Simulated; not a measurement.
System: C$_{2}$H$_{9}$BSSi.

Input file:

```
crystal:
  periodic: [false, false, false]
  atoms:
    - { symbol: B, position_ang: [-1.7935, 0.1368, 1.8089] }
    - { symbol: S, position_ang: [-0.0258, -0.0846, 2.197] }
    - { symbol: Si, position_ang: [0.2908, -1.1994, 0.3809] }
    - { symbol: C, position_ang: [0.2534, -0.0793, -1.1137] }
    - { symbol: C, position_ang: [1.2004, 1.0334, -1.0756] }
    - { symbol: H, position_ang: [-2.1778, 1.1427, 1.1719] }
    - { symbol: H, position_ang: [-2.619, -0.6035, 2.1597] }
    - { symbol: H, position_ang: [1.715, -1.7579, 0.4307] }
    - { symbol: H, position_ang: [-0.6509, -2.2773, 0.3353] }
    - { symbol: H, position_ang: [0.3529, -0.7, -1.9974] }
    - { symbol: H, position_ang: [-0.856, 0.3339, -1.1322] }
    - { symbol: H, position_ang: [1.1213, 1.6756, -1.9522] }
    - { symbol: H, position_ang: [2.1811, 0.6569, -1.0334] }
    - { symbol: H, position_ang: [0.9951, 1.6933, -0.1509] }
basis:
  gaussian:
    orbitals: "6-31G*"
hamiltonian:
  xc: cam_b3lyp
output:
  orbitals: {}
```

Launched as:

```sh
python run_energy.py
```

Method: SCF cam_b3lyp, Gaussian basis.

> What can the converged electron density and electron localisation function tell about the bonding?

C–C (1.46 Å): ρ is about 1.8 e/Å³ halfway; the ELF peaks at about 0.95 between the atoms: localised, covalent bonding.
C–Si (1.87 Å): the density is about 1 e/Å³ at the midpoint; the ELF peaks at about 0.95 between the atoms (a shared electron pair).

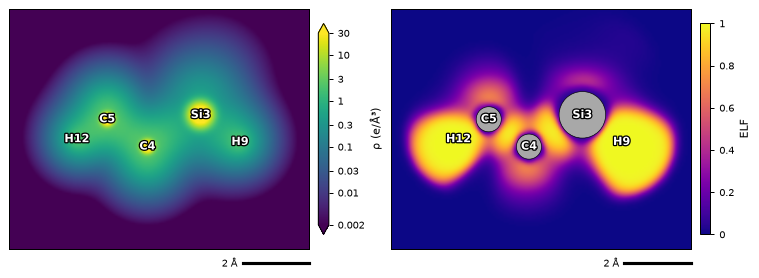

Computed electron density and electron localisation function on the plane of atoms C4, Si3 and H9, in this order. Grey discs cover the atomic cores in the ELF map. 

Timing: the run behind this (14 atoms in its input) took 4.6 s of wall time on one thread of Arm Neoverse V2. The host was shared, so the time is rough. The program was a development build.
